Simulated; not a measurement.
# BrGeH$_{3}$···H$_{2}$O: what the fields show

The calculation's input:

```
crystal:
  periodic: [false, false, false]
  atoms:
    - { symbol: Ge, position_ang: [-1.096019, 0.070773, -0.732122] }
    - { symbol: Br, position_ang: [0.037606, -2.030687, -0.788108] }
    - { symbol: H, position_ang: [-0.169324, 1.100304, -1.403132] }
    - { symbol: H, position_ang: [-1.426497, 0.376621, 0.736937] }
    - { symbol: H, position_ang: [-2.374673, -0.172699, -1.568828] }
    - { symbol: H, position_ang: [1.51357, -0.538844, 1.078507] }
    - { symbol: O, position_ang: [1.318354, 0.393216, 1.28446] }
    - { symbol: H, position_ang: [2.196884, 0.801317, 1.392386] }
basis:
  gaussian: { orbitals: def2-mTZVP }
hamiltonian:
  xc: pbe
  dispersion: d4
relax:
  f_tol: 0.03
  max_steps: 50
output:
  orbitals: {}
```

Launched as:

```sh
dft run input.yaml --threads 2 --pin off --max-ram 3072MiB --backend cpu --events-out ev --progress --plain --runs-dir out
```

The fields are those of the relaxed geometry.

Level of theory: RKS PBE-D4/def2-mTZVP.

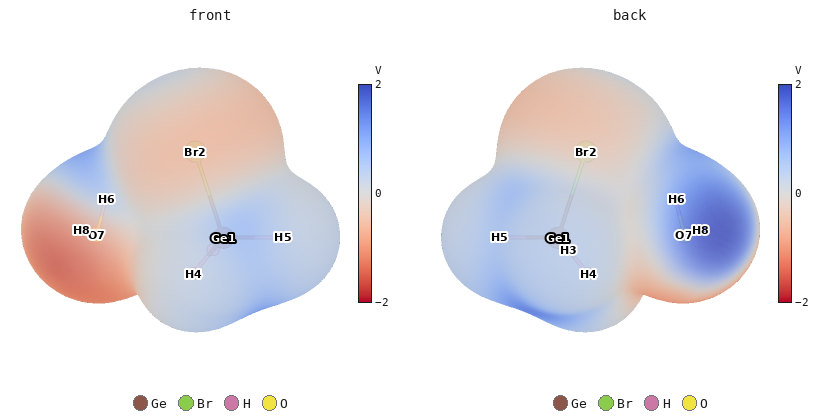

Figure 1. The electrostatic potential painted on the density surface at 0.001 e/bohr³, seen from the front and from behind; red is negative and blue positive.

Q: Which sites attract a positive test charge, and which a negative one?

A: A positive charge is drawn to the negative regions and a negative charge to the positive ones. The most negative region (about −1.3 V) lies over O7, the most positive (about +1.8 V) over H8. Br2 shows a σ-hole: about +0.2 V at the tip opposite its bond, against about −0.3 V on its flanks. O7 is a likely acceptor of a hydrogen bond.

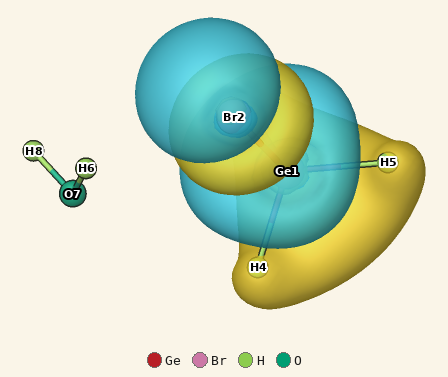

Figure 2. The LUMO at ±0.1 Å⁻³ᐟ² (yellow and cyan are the two phases), seen from one side.

Q: Where does this orbital lie, and at what energy?

A: By Hirshfeld shares it lies mainly on Ge1 (about 45 %) and Br2 (about 35 %). Its energy is −1.69 eV.

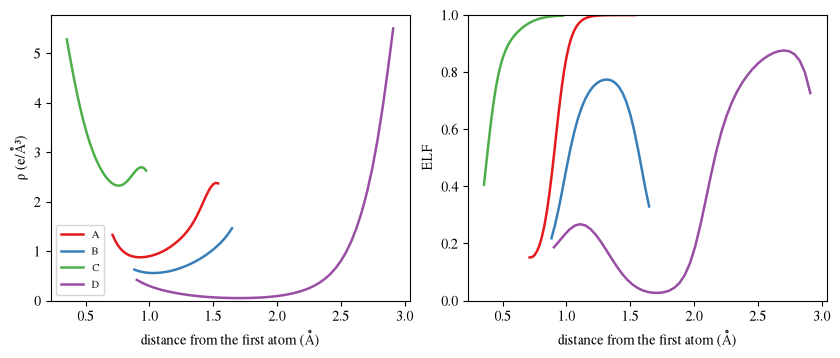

Figure 3. Total electron density and ELF along straight lines between neighbouring atoms. The curves leave out the atomic cores.

Q: Which curve belongs to which contact (Ge–Br, Ge–H, Ge–O and O–H)? The first atom named is at distance zero.

A: Curve A: Ge–H (1.54 Å): ρ at the midpoint is about 1.1 e/Å³; the ELF climbs to about 1 towards the hydrogen. Curve B: Ge–Br (2.35 Å): ρ is about 0.61 e/Å³ halfway; the ELF peaks at about 0.75 in the valence shell of Br, 1.0 Å from its nucleus, and is about 0.75 at the midpoint. Curve C: O–H (0.97 Å): ρ at the midpoint is about 3.6 e/Å³; the ELF climbs to about 1 towards the hydrogen; a covalent bond by its length. Curve D: Ge1···O7 (3.28 Å): the density falls to about 0.05 e/Å³ on the way; the ELF dips to about 0 between them; a weak contact between the two molecules.

Time and hardware: the PBE-D4/def2-mTZVP relaxation behind this (8 atoms in its input) needed 20 s on 2 threads of Arm Neoverse V2, with a peak memory of 0.15 GiB. The host was shared with other jobs. The program was a development build.
